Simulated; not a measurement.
# Slab bands of 2 layers of Li on Au(111)

Aim: the slab bands of 2 layers of Li on Au(111), with their weight on the outer layers.

Program: an electronic-structure code. Level of theory: plane-wave DFT, PBE, built-in PAW, in the first sound run; inputs show where later runs differ. Results are calculated unless marked as measured.

**1. The structure**

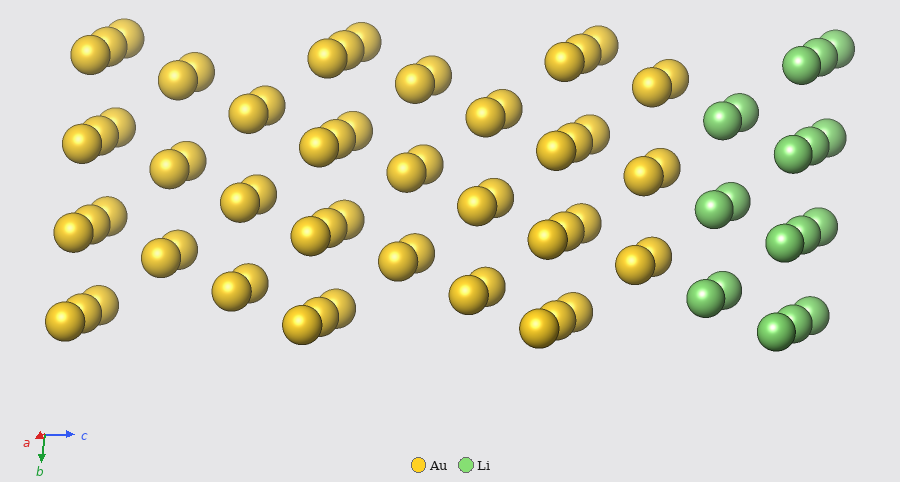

The starting structure, seen from the side, with the c axis across the page (gold yellow, lithium green). 2×3×1 cells are drawn. Some periodic images of atoms are drawn too.

The cell holds 10 atoms: 8 Au and 2 Li. Its edges and angles: a = 2.885 Å, b = 2.885 Å, c = 39.200 Å, α = 90.0°, β = 90.0°, γ = 60.0°. Vacuum lies along c.

**2. Relaxing the slab**

The structure is relaxed first, because levels and dipoles at a surface follow the positions of the outer atoms.

Input file input.yaml:

```yaml
crystal:
  lattice:
    - [2.8849956672, 0.0, 0.0]
    - [1.4424978336, 2.4984795376, 0.0]
    - [0.0, 0.0, 39.2003018846]
  atoms:
    - { symbol: Au, position: [0.0, 0.0, 0.2295900686] }
    - { symbol: Au, position: [0.3333333333, 0.3333333333, 0.2896811645] }
    - { symbol: Au, position: [0.6666666667, 0.6666666667, 0.3497722603] }
    - { symbol: Au, position: [0.0, 0.0, 0.4098633562] }
    - { symbol: Au, position: [0.3333333333, 0.3333333333, 0.4699544521] }
    - { symbol: Au, position: [0.6666666667, 0.6666666667, 0.5300455479] }
    - { symbol: Au, position: [0.0, 0.0, 0.5901366438] }
    - { symbol: Au, position: [0.3333333333, 0.3333333333, 0.6502277397] }
    - { symbol: Li, position: [0.6666666667, 0.6666666667, 0.7103188355] }
    - { symbol: Li, position: [0.0, 0.0, 0.7704099314] }
kpoints:
  mp_grid: { grid: [18, 18, 1] }
hamiltonian:
  xc: pbe
scf:
  occupations: { method: fermi_dirac, width: 0.1 }
  convergence: { dr2_threshold: 1.0e-08 }
efield:
  axis: 3
  dipole_correction: true
  ramp_position: 0.97
  ramp_width: 0.06
relax:
  f_tol: 0.01
  max_steps: 60
  constraints: [{ sites: [2, 3, 4, 5] }]
output:
  write_potential: true
  write_density: true
  volumetric_format: npy
```

Started as:

```
$ dft run input.yaml --threads 4 --pin off --max-ram 12288MiB --backend cpu --events-out ev --progress --plain --runs-dir out
```

Numbers of over 12 decimals in the logs are rounded to 6 here.

What it wrote:

```text
Engine: dft, aarch64-unknown-linux-gnu
Pseudopotentials: kind: paw
Pseudopotential: Au, paw, valence charge 19, recommended cutoff 420 eV (normal), Au.paw
Pseudopotential: Li, paw, valence charge 3, recommended cutoff 420 eV (normal), Li.paw
Functional definition: PBE
  parameter kappa = 0.804
  parameter beta = 0.066725
  exchange = pbe_x(kappa = kappa, mu = beta*pi^2/3)
  correlation = pbe_c(beta = beta)
Crystal: 10 atoms, lattice volume = 282.560 Å³
Basis set: ecut = 420 eV, 5519 PW (Γ), exchange–correlation on 40×40×540 points (8 copies of the dense FFT grid, shifted against one another)
Bands: 95, of which v1, the nominal top of the filled ones, is band 79 counted from 1 (78 counted from 0)
Symmetry: 6 space group operations
Space group: P3m1 (ITA 156), of the structure as read, at distance tolerance 6.6e-5 Å
k-points: 37 of 324 (time reversal used)
Non-local potential: Au, projectors of the file, l = 0: 3, l = 1: 2, l = 2: 2, l = 3: 1
Non-local potential: Li, projectors of the file, l = 0: 3, l = 1: 2, l = 2: 1
PAW form: soft (Blöchl's): semilocal exchange-correlation on the pseudo side does not see the compensation charge
PAW one-centre angular grid: Au, 590 points (default); XC on 64 Gauss nodes
PAW one-centre angular grid: Li, 110 points (default); XC on 64 Gauss nodes
Initial density: superposition of atomic densities (neutral atoms: chi_scale 0, normalization atom), corrected by the library's trained network
Initial wavefunctions: pseudopotential atomic-orbital guess
Functional: x = pbe(κ = 0.804, μ = 0.219515), c = pbe(β = 0.066725)
SCF iter   1: F=—  HF=-105603.714866 eV  |F-HF|=—  |Δ(HF+E_count)|=         —  Δρ=3.90e-3  dr2=4.57e0  ethr=1.77e-3  p=0.066 e·Å  D=4.21e-2 V/Å  ΔV_dip=-1.65 eV  dr2_dipole=1.13e0  V_vac-E_F(+/−)=2.96/4.61 eV  ⟨swp⟩=7.1  Hψ=14145  notcnv=0  defer=111
efield: sawtooth ramp at fractional position 0.9700 (set: `efield.ramp_position`, or a place that a band, a saddle search or an elastic batch's reference lends), width 0.0600; the density the first Hamiltonian is built on has a dipole p = 0.066 e·Å; the dipole correction subtracts the counter field D = 4.21e-2 V/Å, which shifts the + side's vacuum level by -1.65 eV against the − side's; the planar-averaged density in the ramp window peaks in size at 2.7e-5 e/Å³
preconditioner: auto → LDOS  [metal: Δε(μ)=0.062 eV  Ē_g=8.587 eV  σ=0.100 eV  W_gap=0.15  n_scr=30 (ndim 8)  ℏωp=21.0 eV  f_vac=0.391  D(μ)=3.38/eV (n_scr^D=18)  β→1.0]
SCF iter   2: F=—  HF=-105603.657241 eV  |F-HF|=—  |Δ(HF+E_count)|=   5.76e-2  Δρ=1.38e-3  dr2=2.31e-2  ethr=1.77e-3  p=0.070 e·Å  D=4.48e-2 V/Å  ΔV_dip=-1.76 eV  dr2_dipole=2.16e-4  V_vac-E_F(+/−)=3.43/5.19 eV  ⟨swp⟩=1.6  Hψ=4186  notcnv=0  defer=119
SCF iter   3: F=—  HF=-105603.657624 eV  |F-HF|=—  |Δ(HF+E_count)|=   3.83e-4  Δρ=1.03e-3  dr2=9.31e-3  ethr=1.46e-5  p=0.063 e·Å  D=4.05e-2 V/Å  ΔV_dip=-1.59 eV  dr2_dipole=1.11e-4  V_vac-E_F(+/−)=3.49/5.07 eV  ⟨swp⟩=2.4  Hψ=5491  notcnv=0  defer=136
SCF iter   4: F=—  HF=-105603.656013 eV  |F-HF|=—  |Δ(HF+E_count)|=   1.61e-3  Δρ=2.52e-4  dr2=4.69e-4  ethr=5.89e-6  p=0.065 e·Å  D=4.16e-2 V/Å  ΔV_dip=-1.63 eV  dr2_dipole=7.37e-5  V_vac-E_F(+/−)=3.50/5.13 eV  ⟨swp⟩=2.1  Hψ=5347  notcnv=0  defer=136
SCF iter   5: F=—  HF=-105603.655938 eV  |F-HF|=—  |Δ(HF+E_count)|=   7.50e-5  Δρ=7.31e-5  dr2=6.71e-5  ethr=2.97e-7  p=0.064 e·Å  D=4.11e-2 V/Å  ΔV_dip=-1.61 eV  dr2_dipole=6.94e-6  V_vac-E_F(+/−)=3.52/5.13 eV  ⟨swp⟩=3.1  Hψ=5939  notcnv=0  defer=136
SCF iter   6: F=—  HF=-105603.655943 eV  |F-HF|=—  |Δ(HF+E_count)|=   5.02e-6  Δρ=5.46e-5  dr2=2.58e-5  ethr=4.25e-8  p=0.063 e·Å  D=4.06e-2 V/Å  ΔV_dip=-1.59 eV  dr2_dipole=6.66e-7  V_vac-E_F(+/−)=3.54/5.14 eV  ⟨swp⟩=2.1  Hψ=5245  notcnv=0  defer=136
SCF iter   7: F=—  HF=-105603.655958 eV  |F-HF|=—  |Δ(HF+E_count)|=   1.49e-5  Δρ=1.85e-5  dr2=3.21e-6  ethr=1.63e-8  p=0.063 e·Å  D=4.03e-2 V/Å  ΔV_dip=-1.58 eV  dr2_dipole=1.01e-8  V_vac-E_F(+/−)=3.56/5.14 eV  ⟨swp⟩=2.1  Hψ=5009  notcnv=0  defer=136
SCF iter   8: F=—  HF=-105603.656112 eV  |F-HF|=—  |Δ(HF+E_count)|=   1.54e-4  Δρ=1.12e-5  dr2=1.04e-6  ethr=2.03e-9  p=0.063 e·Å  D=4.02e-2 V/Å  ΔV_dip=-1.57 eV  dr2_dipole=3.52e-9  V_vac-E_F(+/−)=3.56/5.14 eV  ⟨swp⟩=2.8  Hψ=5918  notcnv=0  defer=126
SCF iter   9: F=—  HF=-105603.656112 eV  |F-HF|=—  |Δ(HF+E_count)|=   1.03e-9  Δρ=3.42e-6  dr2=7.31e-8  ethr=6.57e-10  p=0.063 e·Å  D=4.01e-2 V/Å  ΔV_dip=-1.57 eV  dr2_dipole=5.80e-11  V_vac-E_F(+/−)=3.57/5.14 eV  ⟨swp⟩=2.0  Hψ=5002  notcnv=0  defer=126
SCF iter  10: F=—  HF=-105603.656112 eV  |F-HF|=—  |Δ(HF+E_count)|=   6.03e-8  Δρ=1.37e-6  dr2=1.10e-8  ethr=6.33e-12  p=0.063 e·Å  D=4.01e-2 V/Å  ΔV_dip=-1.57 eV  dr2_dipole=8.36e-11  V_vac-E_F(+/−)=3.57/5.14 eV  ⟨swp⟩=10.5  Hψ=24428  notcnv=0
SCF iter  11: F=-105603.656112 eV  HF=-105603.656112 eV  |F-HF|=1.50e-9  |Δ(HF+E_count)|=   9.05e-9  Δρ=4.18e-7  dr2=8.01e-10  ethr=6.33e-12  p=0.063 e·Å  D=4.01e-2 V/Å  ΔV_dip=-1.57 eV  dr2_dipole=4.94e-13  V_vac-E_F(+/−)=3.57/5.14 eV  ⟨swp⟩=9.1  Hψ=21501  notcnv=0
SCF 1 converged in 11 iterations: F = -105603.656112 eV  dr2 = 8.01e-10
  greatest PAW one-centre occupation: 1.000 electrons in one spin orbital (limit 2), on the Au atom at site 7 (counted from 0), in its partial waves of l = 0
relax step   1: F+E_penalty+E_count = -105603.65611205 eV  Δ(F+E_penalty+E_count) = +0.000e0 eV  max|allowed force component| = 9.880e-1 eV/Å  Δτ_max = 0.0000 Å  (11 SCF iters, accepted)
Initial density: handed on by an earlier stage of this run
Initial wavefunctions: those handed on with the density
iter 1 solved again at ethr=1.46e-4 eV; its pass at ethr=3.10e-3 eV (dr2=2.31e-1 eV) is discarded
SCF iter   1: F=—  HF=-105603.844082 eV  |F-HF|=—  |Δ(HF+E_count)|=         —  Δρ=5.46e-3  dr2=2.21e-1  ethr=1.46e-4  p=0.063 e·Å  D=4.01e-2 V/Å  ΔV_dip=-1.57 eV  dr2_dipole=9.96e-2  V_vac-E_F(+/−)=3.59/5.16 eV  ⟨swp⟩=1.5  Hψ=13106  notcnv=0  defer=163
efield: sawtooth ramp at fractional position 0.9700 (set: `efield.ramp_position`, or a place that a band, a saddle search or an elastic batch's reference lends), width 0.0600; the density the first Hamiltonian is built on has a dipole p = 0.063 e·Å; the dipole correction subtracts the counter field D = 4.01e-2 V/Å, which shifts the + side's vacuum level by -1.57 eV against the − side's; the planar-averaged density in the ramp window peaks in size at 2.3e-5 e/Å³
preconditioner: auto → LDOS  [metal: Δε(μ)=0.022 eV  Ē_g=8.708 eV  σ=0.100 eV  W_gap=0.06  n_scr=30 (ndim 8)  ℏωp=21.0 eV  f_vac=0.388  D(μ)=3.26/eV (n_scr^D=18)  β→1.0]
[...]
SCF iter   8: F=—  HF=-105603.844716 eV  |F-HF|=—  |Δ(HF+E_count)|=   3.63e-8  Δρ=7.16e-6  dr2=6.80e-7  ethr=2.80e-9  p=0.066 e·Å  D=4.20e-2 V/Å  ΔV_dip=-1.65 eV  dr2_dipole=2.35e-9  V_vac-E_F(+/−)=3.60/5.24 eV  ⟨swp⟩=2.0  Hψ=4972  notcnv=0  defer=159
SCF iter   9: F=—  HF=-105603.844716 eV  |F-HF|=—  |Δ(HF+E_count)|=   2.31e-7  Δρ=5.33e-6  dr2=2.59e-7  ethr=4.31e-10  p=0.066 e·Å  D=4.20e-2 V/Å  ΔV_dip=-1.65 eV  dr2_dipole=4.64e-10  V_vac-E_F(+/−)=3.60/5.24 eV  ⟨swp⟩=2.2  Hψ=5095  notcnv=0  defer=159
SCF iter  10: F=—  HF=-105603.844716 eV  |F-HF|=—  |Δ(HF+E_count)|=   2.35e-8  Δρ=1.62e-6  dr2=2.49e-8  ethr=1.64e-10  p=0.066 e·Å  D=4.21e-2 V/Å  ΔV_dip=-1.65 eV  dr2_dipole=4.54e-9  V_vac-E_F(+/−)=3.59/5.24 eV  ⟨swp⟩=2.2  Hψ=5034  notcnv=0  defer=159
SCF iter  11: F=-105603.844716 eV  HF=-105603.844716 eV  |F-HF|=1.48e-9  |Δ(HF+E_count)|=   6.50e-9  Δρ=7.20e-7  dr2=3.97e-9  ethr=6.33e-12  p=0.066 e·Å  D=4.21e-2 V/Å  ΔV_dip=-1.65 eV  dr2_dipole=5.94e-10  V_vac-E_F(+/−)=3.59/5.24 eV  ⟨swp⟩=10.0  Hψ=23664  notcnv=0
SCF 3 converged in 11 iterations: F = -105603.844716 eV  dr2 = 3.97e-9
relax step   3: F+E_penalty+E_count = -105603.84471598 eV  Δ(F+E_penalty+E_count) = -2.822e-2 eV  max|allowed force component| = 1.286e-1 eV/Å  Δτ_max = 0.1715 Å  (11 SCF iters, accepted)
[...]
relax step   4: F+E_penalty+E_count = -105603.84780474 eV  Δ(F+E_penalty+E_count) = -3.089e-3 eV  max|allowed force component| = 1.002e-2 eV/Å  Δτ_max = 0.0328 Å  (8 SCF iters, accepted)
SCF iter   1: F=—  HF=-105603.847662 eV  |F-HF|=—  |Δ(HF+E_count)|=         —  Δρ=1.08e-4  dr2=8.49e-5  ethr=5.41e-7  p=0.066 e·Å  D=4.21e-2 V/Å  ΔV_dip=-1.65 eV  dr2_dipole=3.65e-5  V_vac-E_F(+/−)=3.59/5.24 eV  ⟨swp⟩=2.5  Hψ=6194  notcnv=0  defer=162
efield: sawtooth ramp at fractional position 0.9700 (set: `efield.ramp_position`, or a place that a band, a saddle search or an elastic batch's reference lends), width 0.0600; the density the first Hamiltonian is built on has a dipole p = 0.066 e·Å; the dipole correction subtracts the counter field D = 4.21e-2 V/Å, which shifts the + side's vacuum level by -1.65 eV against the − side's; the planar-averaged density in the ramp window peaks in size at 1.3e-5 e/Å³
preconditioner: auto → LDOS  [metal: Δε(μ)=0.039 eV  Ē_g=8.609 eV  σ=0.100 eV  W_gap=0.10  n_scr=30 (ndim 8)  ℏωp=21.0 eV  f_vac=0.378  D(μ)=3.50/eV (n_scr^D=18)  β→1.0]
SCF iter   2: F=—  HF=-105603.847678 eV  |F-HF|=—  |Δ(HF+E_count)|=   1.60e-5  Δρ=6.91e-5  dr2=4.03e-5  ethr=5.37e-8  p=0.066 e·Å  D=4.21e-2 V/Å  ΔV_dip=-1.65 eV  dr2_dipole=2.36e-6  V_vac-E_F(+/−)=3.60/5.25 eV  ⟨swp⟩=2.0  Hψ=5912  notcnv=0  defer=162
SCF iter   3: F=—  HF=-105603.847676 eV  |F-HF|=—  |Δ(HF+E_count)|=   2.05e-6  Δρ=2.29e-5  dr2=2.90e-6  ethr=2.55e-8  p=0.066 e·Å  D=4.20e-2 V/Å  ΔV_dip=-1.65 eV  dr2_dipole=4.07e-9  V_vac-E_F(+/−)=3.60/5.24 eV  ⟨swp⟩=2.0  Hψ=5232  notcnv=0  defer=162
SCF iter   4: F=—  HF=-105603.847813 eV  |F-HF|=—  |Δ(HF+E_count)|=   1.36e-4  Δρ=4.51e-6  dr2=1.70e-7  ethr=1.83e-9  p=0.066 e·Å  D=4.20e-2 V/Å  ΔV_dip=-1.65 eV  dr2_dipole=2.36e-11  V_vac-E_F(+/−)=3.60/5.24 eV  ⟨swp⟩=3.2  Hψ=6398  notcnv=0  defer=162
SCF iter   5: F=—  HF=-105603.847813 eV  |F-HF|=—  |Δ(HF+E_count)|=   1.38e-8  Δρ=1.59e-6  dr2=2.74e-8  ethr=1.07e-10  p=0.066 e·Å  D=4.20e-2 V/Å  ΔV_dip=-1.65 eV  dr2_dipole=3.92e-10  V_vac-E_F(+/−)=3.60/5.24 eV  ⟨swp⟩=2.2  Hψ=5076  notcnv=0  defer=162
SCF iter   6: F=-105603.847813 eV  HF=-105603.847813 eV  |F-HF|=1.46e-11  |Δ(HF+E_count)|=   5.78e-9  Δρ=6.51e-7  dr2=2.88e-9  ethr=6.33e-12  p=0.066 e·Å  D=4.20e-2 V/Å  ΔV_dip=-1.65 eV  dr2_dipole=1.41e-10  V_vac-E_F(+/−)=3.60/5.24 eV  ⟨swp⟩=9.8  Hψ=23137  notcnv=0
SCF 5 converged in 6 iterations: F = -105603.847813 eV  dr2 = 2.88e-9
relax step   5: F+E_penalty+E_count = -105603.84781262 eV  Δ(F+E_penalty+E_count) = -7.874e-6 eV  max|allowed force component| = 5.228e-3 eV/Å  Δτ_max = 0.0035 Å  (6 SCF iters, accepted)
NSCF: frozen V_eff on 37 k-points
the band table was solved once a step of the walk had ended and its energy, with any forces and stress, was formed, with the checks that follow a solve (17622 applications of the Hamiltonian). They found nothing against the state; the energy, forces and stress were not computed again (output.eigenvalues in the input reference)
WARN: The output density's exchange-correlation potential varies sharply where the density is thin. Do not read a vacuum level from v_tot or v_xc, or from such a field of the output density. On a cell that repeats whose density bears no net charge and no dipole along the vacuum's axis use v_es (v_loc + v_h of the components); under efield.dipole_correction with no amplitude use v_es + v_field, which holds any externa [...]
SCF converged after 6 iterations
Free energy (F): -105603.847813 eV
Harris-Foulkes:  -105603.847813 eV  (|F-HF|=1.46e-11)
Internal energy: -105603.733804 eV  (E = F + TS)
E sigma→0 (E₀):  -105603.790808 eV
Entropy (-TS):   -0.114008 eV (-11.401 meV/atom)
Fermi energy:    8.404510 eV
Dipole field:    D = 0.042021 V/Å  (p = 0.065616 e·Å, saw-weighted, corrected)
Work function:   Φ+ = 3.5969 eV   Φ− = 5.2441 eV
Levels:          The Fermi level and band energies are counted from a zero that moves with the ramp; work functions are not
--- Per-component energies (eV) ---
  E_band       = -3631.501378
  E_kinetic    = 4880.273782
  E_local      = -487974.886650  (includes V_loc(G=0)·N_el)
  E_nonlocal   = 527.112402
  E_hartree    = 242034.100097
  E_xc         = -1843.689329
  E_vxc        = -2226.986040  (∫ρ·V_xc dr)
  E_paw        = -77695.706433  (= ΣΔE_a)
  E_vpaw       = -2917.814154  (= ΣTr[D̂ρ^β])
  E_aug_tail   = 0.011657  (compensation charges beyond the density's cutoff)
  E_efield     = 0.001379  (sawtooth field / dipole correction)
  E_vefield    = 12.572561  (∫n·V_field dr)
  E_ewald      = 214469.049290
  E_smearing   = -0.114008  (= −TS)
  E_closure    = -0.000000  (closes the sum)
  Σ components = -105603.847813   (vs F -105603.847813, Δ=0.00e0)
--- Forces (eV/Å), atoms counted from 1 ---
  atom   1  Au     0.00000000     0.00000000     0.00128452
  atom   2  Au     0.00000000     0.00000000    -0.00522842
  atom   3  Au    -0.00000000    -0.00000000    -0.38017365
  atom   4  Au    -0.00000000     0.00000000    -0.00888655
  atom   5  Au     0.00000000     0.00000000    -0.00117567
  atom   6  Au     0.00000000    -0.00000000     0.39318872
  atom   7  Au    -0.00000000    -0.00000000     0.00042619
  atom   8  Au     0.00000000    -0.00000000     0.00140218
  atom   9  Li     0.00000000    -0.00000000     0.00012168
  atom  10  Li     0.00000000     0.00000000    -0.00094414
  max |Σ_I F_I| component: 1.49e-5 eV/Å
--- Band table (eV; the first three rows and the last of 37) ---
  k-point 0: bands = [... 75 lower, 5.9246, 6.0035, 6.0035, 6.2534, 6.2534, 6.3960, 6.3960, 6.8767, ... 12 higher]
  k-point 1: bands = [... 75 lower, 5.7950, 6.0050, 6.0426, 6.1851, 6.2553, 6.3991, 6.5625, 7.3053, ... 12 higher]
  k-point 2: bands = [... 75 lower, 5.7963, 5.9851, 6.0074, 6.2593, 6.4084, 6.4089, 7.0833, 7.8822, ... 12 higher]
  k-point 36: bands = [... 75 lower, 10.8933, 11.0484, 11.0546, 11.0580, 11.1552, 11.3177, 11.4851, 11.5697, ... 12 higher]
--- Relaxed structure (5 steps of the walk, 5 accepted, 0 SCFs on fresh bases) ---
  F+E_penalty+E_count = -105603.84781262 eV   max|allowed force component| = 5.228e-3 eV/Å
  atoms:
    - { symbol: Au, position: [0, 0, 0.223222] }
    - { symbol: Au, position: [0.333333, 0.333333, 0.287142] }
    - { symbol: Au, position: [0.666667, 0.666667, 0.3497722603] }
    - { symbol: Au, position: [0.0, 0.0, 0.4098633562] }
    - { symbol: Au, position: [0.333333, 0.333333, 0.469954] }
    - { symbol: Au, position: [0.666667, 0.666667, 0.5300455479] }
    - { symbol: Au, position: [0, 0, 0.593199] }
    - { symbol: Au, position: [0.333333, 0.333333, 0.658312] }
    - { symbol: Li, position: [0.666667, 0.666667, 0.711413] }
    - { symbol: Li, position: [0, 0, 0.775395] }
```

The job ended after 2.5 min (4 threads of Arm Neoverse V1, shared host; peak memory 1.2 GiB; 9.7 min of CPU time).

Step by step:

```tsv
step	energy less that of the first step (eV)	largest force component (eV/Å)
1	0.0000	0.9880
2	-0.1604	0.2678
3	-0.1886	0.1286
4	-0.1917	0.0100
5	-0.1917	0.0052
```

The run keeps the 6 symmetry operations that it works with, so distortions that break them were not tested.

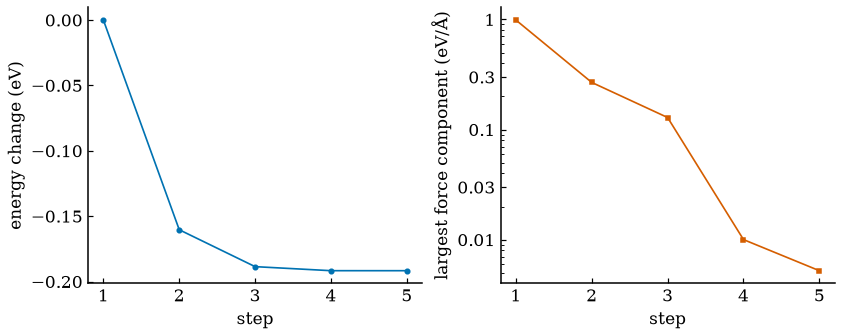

Energy and largest force along the relaxation.

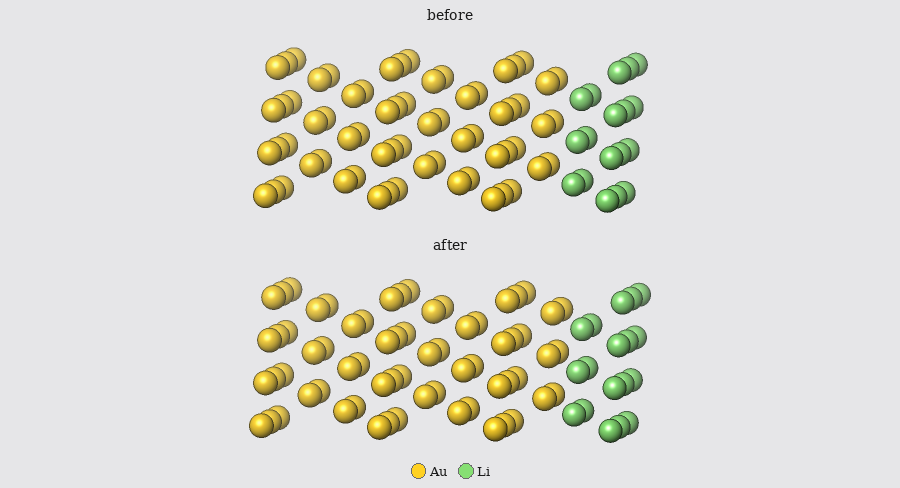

Before and after, at one scale.

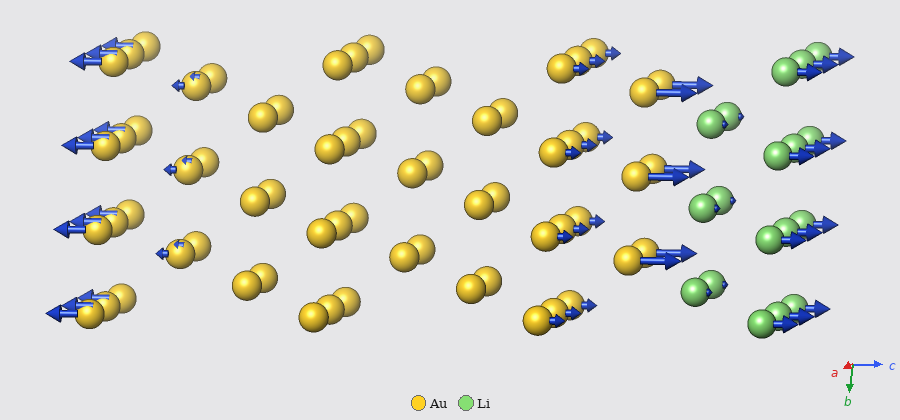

Displacements in the relaxation, exaggerated; the longest in the cell stands for 0.32 Å. 2×3×1 cells are drawn. Some periodic images of atoms are drawn too.

The atoms that moved most (Å):

```tsv
atom	dx	dy	dz	length
Au8	0.000	0.000	0.317	0.317
Au1	0.000	0.000	-0.250	0.250
Li10	0.000	0.000	0.195	0.195
Au7	0.000	0.000	0.120	0.120
Au2	0.000	0.000	-0.100	0.100
Li9	0.000	0.000	0.043	0.043
```

Final coordinates:

```cif
data_structure
_symmetry_space_group_name_H-M 'P 1'
_symmetry_Int_Tables_number 1
_cell_length_a 2.8850
_cell_length_b 2.8850
_cell_length_c 39.2003
_cell_angle_alpha 90.000
_cell_angle_beta 90.000
_cell_angle_gamma 60.000
_cell_volume 282.56
loop_
_atom_site_label
_atom_site_type_symbol
_atom_site_fract_x
_atom_site_fract_y
_atom_site_fract_z
_atom_site_occupancy
Au1 Au 0.00000 0.00000 0.22322 1
Au2 Au 0.33333 0.33333 0.28714 1
Au3 Au 0.66667 0.66667 0.34977 1
Au4 Au 0.00000 0.00000 0.40986 1
Au5 Au 0.33333 0.33333 0.46995 1
Au6 Au 0.66667 0.66667 0.53005 1
Au7 Au 0.00000 0.00000 0.59320 1
Au8 Au 0.33333 0.33333 0.65831 1
Li9 Li 0.66667 0.66667 0.71141 1
Li10 Li 0.00000 0.00000 0.77539 1
```

Numbers from this step:

- energy at zero smearing: -105603.7908 eV
- work function, upper face: 3.597 eV
- work function, lower face: 5.244 eV
- dipole along the normal: 0.06562 e·Å
- step between the vacuum levels: -1.647 eV

The relaxation took 5 steps and lowered the energy by 0.19 eV; the largest force on the free atoms ends at 0.0052 eV/Å.

The work function of the upper face is 3.60 eV.

(Continued in part 2 of 3.)

[Logs are printed without paths, hosts, clocks, repeated set-up lines and the standing remarks that a program may print on its own settings, such as how far it seeks lower states.]

[Hosts, paths, dates, database ids (printed as entryN), source tags and the programs' standing remarks are cut or masked in the printed files.]

[Maps of the electrostatic potential energy from the program leave out the sawtooth potential of an applied field or a dipole correction, so their vacuum need not be flat; planar profiles and work functions include it.]
